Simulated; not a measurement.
# Run report: NbHg₂P₃, geometry relaxation (part 1 of 3)

The run: geometry relaxation of NbHg₂P₃ (6 atoms in the cell). Method and program: DFT, PBEsol, plane waves, PAW, no spin polarisation.

The structure was built on a prototype by a generator; it need not be a known phase.

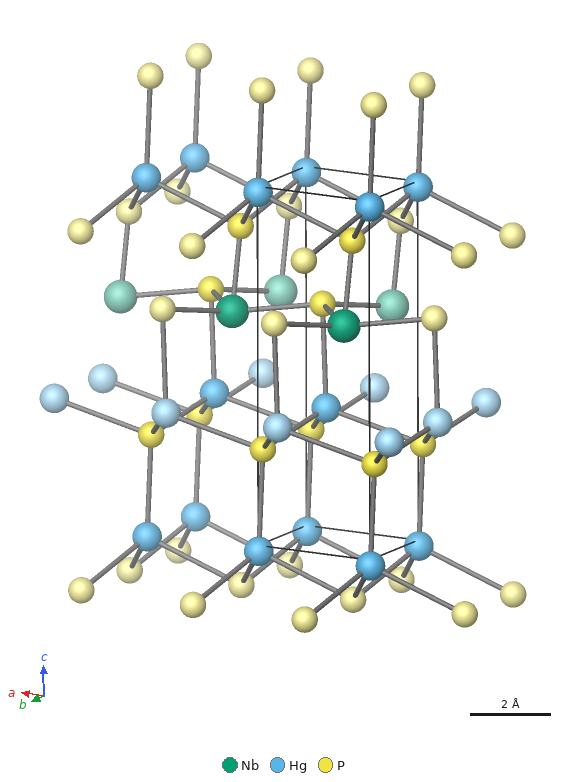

Fig. 1: The input geometry (ball-and-stick view of the cell of the calculation, repeated 2 × 1 × 1, seen at an oblique angle; neighbours outside the cell are drawn fainter). An atom can appear more than once, as a periodic image.

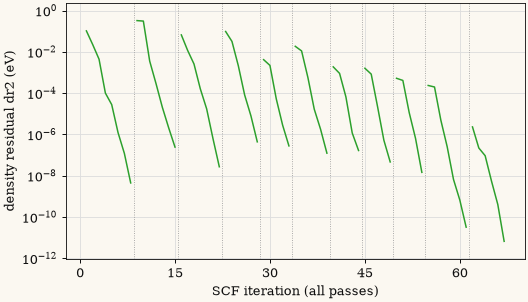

Fig. 2: Convergence of the self-consistent field: density residual dr2 against the SCF iteration. The dotted lines part the SCF passes of the relaxation: geometry steps, rejected trials and re-solves on a re-selected basis. The 11 passes take 5 to 8 iterations each, 67 in all.

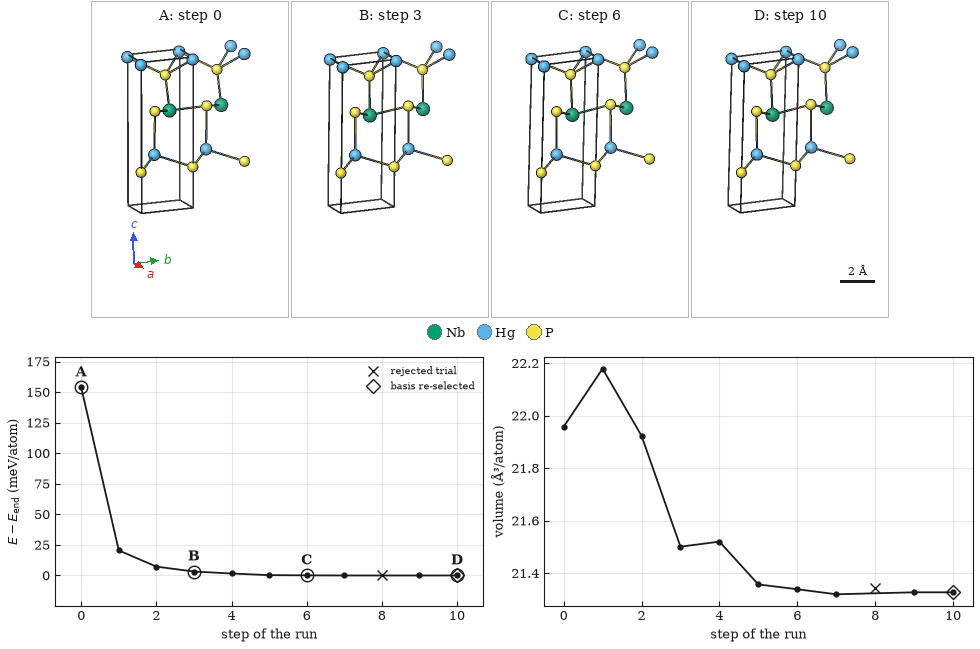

Fig. 3: Frames of the relaxation (ball-and-stick view of the cell of the calculation, repeated 1 × 2 × 1, seen slightly off an axis) above the curves, on which the letters mark them (the first geometry is step 0 here and step 1 in the log).

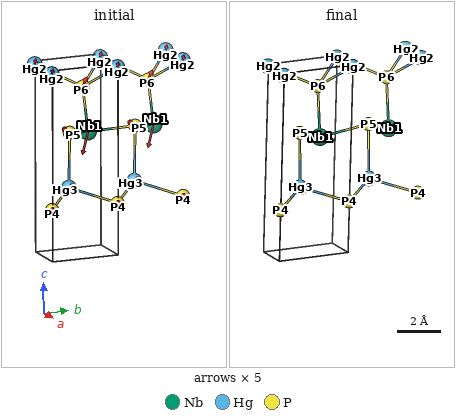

Fig. 4: Before (left) and after (right) the relaxation, at one scale (ball-and-stick view of the cell of the calculation, repeated 1 × 2 × 1, seen slightly off an axis). The red arrows give the displacements (without the part carried along by the change of the cell), magnified 5 times. Nb1 moves most relative to the cell: 0.23 Å. By element the largest moves are Nb 0.23 Å, P 0.18 Å, Hg 0.10 Å. The drawn cell changes as follows: a 4.068 → 3.887 Å (−4.5 %), b 4.077 → 4.173 Å (+2.4 %), c 9.093 → 8.930 Å (−1.8 %), α 89.6° → 87.1°, β 90.4° → 90.0°, γ 119.1° → 117.7°; the volume changes by −2.9 %. Among the contacts that change: Nb1–P6 2.156 → 2.429 Å, Hg3–P4 2.277 → 2.501 Å, Nb1–P5 2.259 → 2.405 Å, Hg2–P6 2.712 → 2.588 Å. Among the angles that change: P5–Nb1–P6 90.1° → 78.8°, Hg3–P4–Hg3 104.0° → 114.2°, P4–Hg3–P4 104.0° → 114.2°. The space group (tolerance 0.01 Å) goes from P1 (No. 1) to Cm (No. 8). Over 9 geometry steps the energy falls by 154 meV per atom. Largest force component: 3.7 eV/Å at the start, 0.0041 eV/Å at the end. Pressure: 5.67 GPa at the start and 0.00 GPa at the end. The line search rejected the trial step at point 8 (counted from 0) and went back. A last SCF at the same geometry on a re-selected plane-wave basis shifts the energy by +0.0 meV per atom. (Atoms are counted from 1 in the order of the input.)

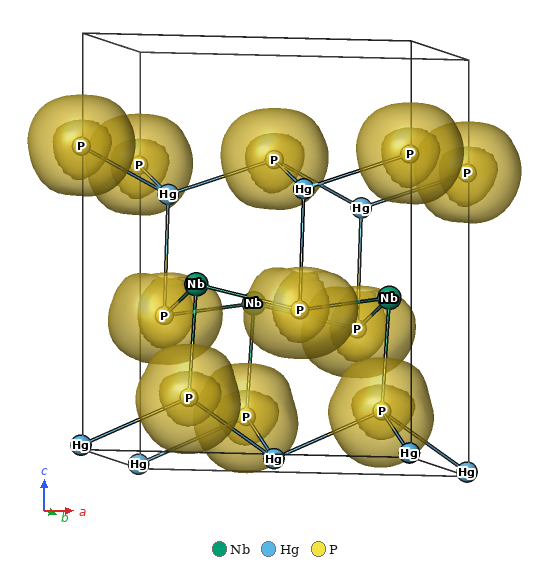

Fig. 5: Isosurface of the ELF at 0.65 (yellow), seen at an oblique angle. Only the valence region is drawn (cores and ρ < 0.01 e/Å³ removed). Sticks mark near contacts. The outline is the cell set on symmetry axes. Along the contacts the grid gives the following. Nb–P (2.41 Å): the ELF is about 0.50 at the midpoint. Hg–P (2.47 Å): the ELF peaks at about 0.85 in the valence shell of P, 0.8 Å from its nucleus, and drops to about 0.30 between the two atoms. Core electrons are frozen (PAW), so the fields are smoothed inside the atomic spheres.

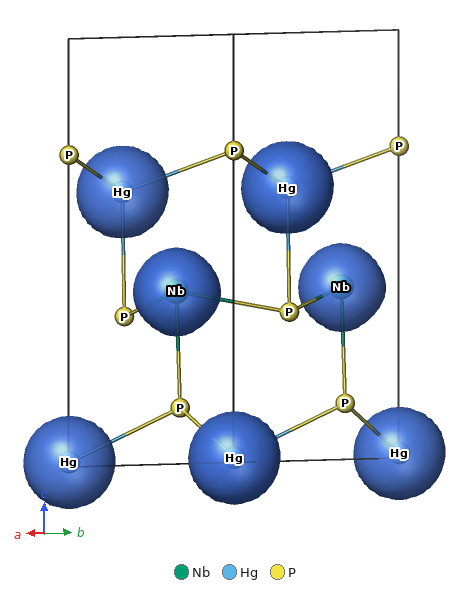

Fig. 6: Isosurface of the valence pseudo-density at 1 e/Å³ (blue), seen along [110]. Sticks mark near contacts. The outline is the cell set on symmetry axes. At this value the density breaks into separate islands; it holds about 55 % of the electrons treated as valence (semicore included). It is pinched off along the Nb–P (2.41 Å), Hg–P (2.47 Å), Hg–P (2.52 Å) and Hg–P (2.59 Å) contacts. On the grid the lowest density along these lines, outside the cores, is 0.62 e/Å³ (Nb–P, 2.41 Å), 0.55 e/Å³ (Hg–P, 2.47 Å), 0.5 e/Å³ (Hg–P, 2.52 Å) and 0.43 e/Å³ (Hg–P, 2.59 Å).

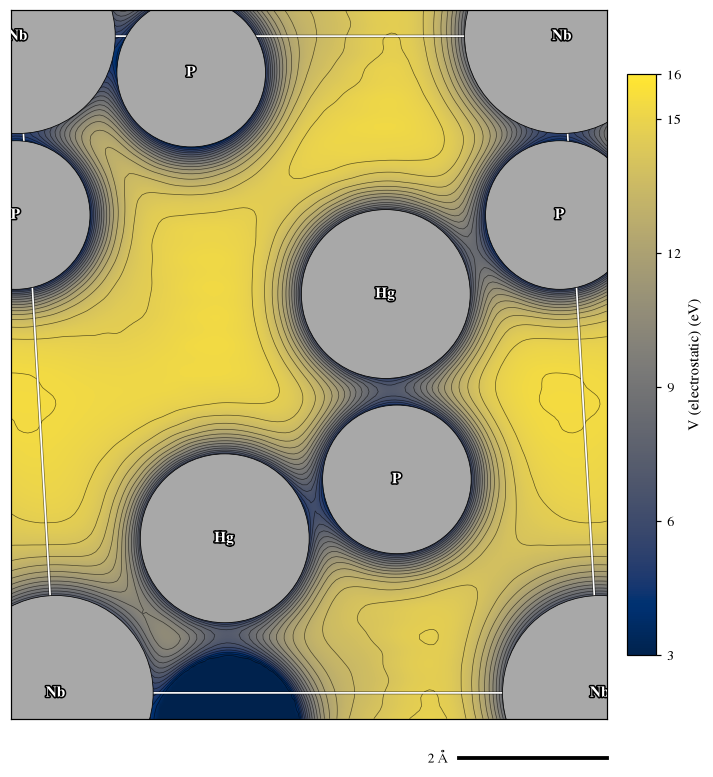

Fig. 7: Electrostatic potential (local pseudopotential plus Hartree) felt by an electron on the (010) plane of the conventional cell. Grey discs, where drawn, cover atomic cores. Outside the cores the potential energy rises away from the atoms and is highest about 2.5 Å from the nearest atoms; outside the discs it spans about 12 eV, and its zero is arbitrary.

The input that produced these results follows, with the program's output.

### Input file
```yaml
crystal:
  lattice:
    - [4.0674198524, 0.0294005365, -0.0127139405]
    - [-2.0082483194, 3.5476756279, 0.0150448108]
    - [-0.0276243901, 0.02179685, 9.0929017945]
  atoms:
    - { symbol: Nb, position: [0.3529953768, 0.711046332, 0.6217340707] }
    - { symbol: Hg, position: [-0.0016847397, -0.0091063077, 0.9831465127] }
    - { symbol: Hg, position: [0.6787938687, 0.3308517302, 0.359345642] }
    - { symbol: P, position: [-0.0454787559, 0.0037610342, 0.2693799356] }
    - { symbol: P, position: [0.7052926343, 0.3391228457, 0.6485204381] }
    - { symbol: P, position: [0.3056369612, 0.6432686921, 0.8573038099] }
kpoints:
  mp_grid: { grid: [6, 6, 2] }
hamiltonian:
  xc: pbesol
scf:
  occupations: { method: fermi_dirac, width: 0.05 }
relax:
  f_tol: 0.01
  cell: {}
  max_steps: 120
output:
  write_density: true
  write_potential: true
  elf: true
  volumetric_format: npy
```

Command:
```bash
dft run input.yaml --threads 2 --pin off --max-ram 2211MiB --backend cpu --events-out ev --progress --plain --runs-dir out
```

### Output
```
Engine: dft, aarch64-unknown-linux-gnu
Pseudopotentials: kind: paw
Pseudopotential: Nb, paw, valence charge 13, recommended cutoff 420 eV (normal), Nb.paw
Pseudopotential: Hg, paw, valence charge 20, recommended cutoff 420 eV (normal), Hg.paw
Pseudopotential: P, paw, valence charge 5, recommended cutoff 420 eV (normal), P.paw
Functional definition: PBEsol
  exchange = pbesol_x
  correlation = pbesol_c
Crystal: 6 atoms, lattice volume = 131.744 Å³
Basis set: ecut = 420 eV, 2577 PW (Γ), exchange–correlation on 60×60×128 points (8 copies of the dense FFT grid, shifted against one another)
Bands: 41, of which v1, the nominal top of the filled ones, is band 34 counted from 1 (33 counted from 0)
Symmetry: 1 space group operations
Space group: P1 (ITA 1), of the structure as read, at distance tolerance 5.1e-5 Å
k-points: 40 of 72 (time reversal used)
Non-local potential: Nb, projectors of the file, l = 0: 3, l = 1: 2, l = 2: 2, l = 3: 1
Non-local potential: Hg, projectors of the file, l = 0: 3, l = 1: 2, l = 2: 2, l = 3: 1
Non-local potential: P, projectors of the file, l = 0: 2, l = 1: 2, l = 2: 2
PAW form: soft (Blöchl's): semilocal exchange-correlation on the pseudo side does not see the compensation charge
PAW frozen core: Nb, regenerated for the run's functional, and the local potential with it (the file was generated under x = pbe(κ = 0.804, μ = 0.2195149727645171), c = pbe(β = 0.06672455060314922))
PAW frozen core: Hg, regenerated for the run's functional, and the local potential with it (the file was generated under x = pbe(κ = 0.804, μ = 0.2195149727645171), c = pbe(β = 0.06672455060314922))
PAW frozen core: P, regenerated for the run's functional, and the local potential with it (the file was generated under x = pbe(κ = 0.804, μ = 0.2195149727645171), c = pbe(β = 0.06672455060314922))
PAW one-centre angular grid: Nb, 590 points (default); XC on 64 Gauss nodes
PAW one-centre angular grid: Hg, 590 points (default); XC on 64 Gauss nodes
PAW one-centre angular grid: P, 110 points (default); XC on 64 Gauss nodes
Initial density: superposition of atomic densities (neutral atoms: chi_scale 0, normalization atom), corrected by the library's trained network
Initial wavefunctions: pseudopotential atomic-orbital guess
Functional: x = pbesol(κ = 0.804, μ = 0.12345679012345678), c = pbesol(β = 0.046)
SCF iter   1: F=—  HF=-34050.011162 eV  |F-HF|=—  |Δ(HF+E_count)|=         —  Δρ=6.54e-3  dr2=1.04e-1  ethr=1.77e-3  ⟨swp⟩=8.6  Hψ=7567  notcnv=0  defer=3
preconditioner: auto → LDOS  [metal: Δε(μ)=0.025 eV  Ē_g=8.266 eV  σ=0.050 eV  W_gap=0.12  n_scr=36 (ndim 8)  ℏωp=21.5 eV  f_vac=0.036  D(μ)=2.60/eV (n_scr^D=10)  β→1.0]
SCF iter   2: F=—  HF=-34049.996222 eV  |F-HF|=—  |Δ(HF+E_count)|=   1.49e-2  Δρ=3.01e-3  dr2=2.25e-2  ethr=1.53e-4  ⟨swp⟩=3.1  Hψ=3273  notcnv=0  defer=46
SCF iter   3: F=—  HF=-34049.992187 eV  |F-HF|=—  |Δ(HF+E_count)|=   4.03e-3  Δρ=1.31e-3  dr2=4.41e-3  ethr=3.31e-5  ⟨swp⟩=2.0  Hψ=2829  notcnv=0  defer=46
SCF iter   4: F=—  HF=-34049.991221 eV  |F-HF|=—  |Δ(HF+E_count)|=   9.67e-4  Δρ=2.55e-4  dr2=1.01e-4  ethr=6.49e-6  ⟨swp⟩=2.9  Hψ=3160  notcnv=0  defer=46
SCF iter   5: F=—  HF=-34049.991194 eV  |F-HF|=—  |Δ(HF+E_count)|=   2.69e-5  Δρ=8.32e-5  dr2=2.79e-5  ethr=1.48e-7  ⟨swp⟩=2.3  Hψ=2971  notcnv=0  defer=46
SCF iter   6: F=—  HF=-34049.991185 eV  |F-HF|=—  |Δ(HF+E_count)|=   8.94e-6  Δρ=2.25e-5  dr2=1.23e-6  ethr=4.11e-8  ⟨swp⟩=2.0  Hψ=2404  notcnv=0  defer=46
SCF iter   7: F=—  HF=-34049.991185 eV  |F-HF|=—  |Δ(HF+E_count)|=   1.49e-7  Δρ=6.86e-6  dr2=1.21e-7  ethr=1.82e-9  ⟨swp⟩=2.8  Hψ=2554  notcnv=0  defer=46
SCF iter   8: F=-34049.991185 eV  HF=-34049.991185 eV  |F-HF|=1.86e-9  |Δ(HF+E_count)|=   2.98e-9  Δρ=2.02e-6  dr2=4.49e-9  ethr=1.47e-10  ⟨swp⟩=9.9  Hψ=10264  notcnv=0
SCF 1 converged in 8 iterations: F = -34049.991185 eV  dr2 = 4.49e-9
  greatest PAW one-centre occupation: 1.000 electrons in one spin orbital (limit 2), on the Hg atom at site 2 (counted from 0), in its partial waves of l = 0
relax step   1: F+E_penalty+E_count = -34049.99118466 eV  Δ(F+E_penalty+E_count) = +0.000e0 eV  max|allowed force component| = 3.671e0 eV/Å  Δτ_max = 0.0000 Å  P = +5.670 GPa  Ω = 131.744 Å³  (8 SCF iters, dr2 threshold 1.00e-7 eV, accepted)
Crystal: 6 atoms, lattice volume = 133.074 Å³
Basis set: ecut = 420 eV, 2603 PW (Γ), exchange–correlation on 60×60×128 points (8 copies of the dense FFT grid, shifted against one another)
Initial density: handed on by an earlier stage of this run
Initial wavefunctions: those handed on with the density
iter 1 solved again at ethr=4.82e-4 eV; its pass at ethr=3.10e-3 eV (dr2=3.28e-1 eV) is discarded
SCF iter   1: F=—  HF=-34050.878605 eV  |F-HF|=—  |Δ(HF+E_count)|=         —  Δρ=1.50e-2  dr2=3.27e-1  ethr=4.82e-4  ⟨swp⟩=1.6  Hψ=9520  notcnv=0
preconditioner: auto → LDOS  [metal: Δε(μ)=0.015 eV  Ē_g=8.206 eV  σ=0.050 eV  W_gap=0.07  n_scr=36 (ndim 8)  ℏωp=21.4 eV  f_vac=0.021  D(μ)=3.65/eV (n_scr^D=28)  β→1.0]
SCF iter   2: F=—  HF=-34050.878217 eV  |F-HF|=—  |Δ(HF+E_count)|=   3.88e-4  Δρ=1.06e-2  dr2=3.10e-1  ethr=4.81e-4  ⟨swp⟩=3.8  Hψ=3418  notcnv=0
SCF iter   3: F=—  HF=-34050.791972 eV  |F-HF|=—  |Δ(HF+E_count)|=   8.62e-2  Δρ=1.58e-3  dr2=3.58e-3  ethr=4.56e-4  ⟨swp⟩=3.0  Hψ=3086  notcnv=0  defer=29
SCF iter   4: F=—  HF=-34050.791050 eV  |F-HF|=—  |Δ(HF+E_count)|=   9.22e-4  Δρ=3.74e-4  dr2=2.91e-4  ethr=5.27e-6  ⟨swp⟩=3.0  Hψ=2939  notcnv=0  defer=29
SCF iter   5: F=—  HF=-34050.791000 eV  |F-HF|=—  |Δ(HF+E_count)|=   5.09e-5  Δρ=1.02e-4  dr2=2.07e-5  ethr=4.27e-7  ⟨swp⟩=2.3  Hψ=2615  notcnv=0  defer=29
SCF iter   6: F=—  HF=-34050.791002 eV  |F-HF|=—  |Δ(HF+E_count)|=   2.54e-6  Δρ=3.61e-5  dr2=2.10e-6  ethr=3.04e-8  ⟨swp⟩=3.1  Hψ=2881  notcnv=0  defer=29
SCF iter   7: F=-34050.791002 eV  HF=-34050.791003 eV  |F-HF|=9.22e-8  |Δ(HF+E_count)|=   4.49e-7  Δρ=1.17e-5  dr2=2.44e-7  ethr=8.82e-10  ⟨swp⟩=10.9  Hψ=11497  notcnv=0
SCF 2 converged in 7 iterations: F = -34050.791002 eV  dr2 = 2.44e-7
relax step   2: F+E_penalty+E_count = -34050.79100245 eV  Δ(F+E_penalty+E_count) = -7.998e-1 eV  max|allowed force component| = 5.477e-1 eV/Å  Δτ_max = 0.1594 Å  P = +0.784 GPa  Ω = 133.074 Å³  energy of the carried Pulay correction = -2.720e-4 eV  (7 SCF iters, dr2 threshold 6.00e-7 eV, accepted)
Crystal: 6 atoms, lattice volume = 131.541 Å³
Basis set: ecut = 420 eV, 2565 PW (Γ), exchange–correlation on 60×60×128 points (8 copies of the dense FFT grid, shifted against one another)
iter 1 solved again at ethr=9.77e-5 eV; its pass at ethr=3.10e-3 eV (dr2=6.65e-2 eV) is discarded
```

Timing: the PBEsol relaxation behind this (6 atoms in its input) needed 98 s on 2 threads of Arm Neoverse V2, with a peak memory of 0.48 GiB. The host was shared with other jobs. The program was a development build.
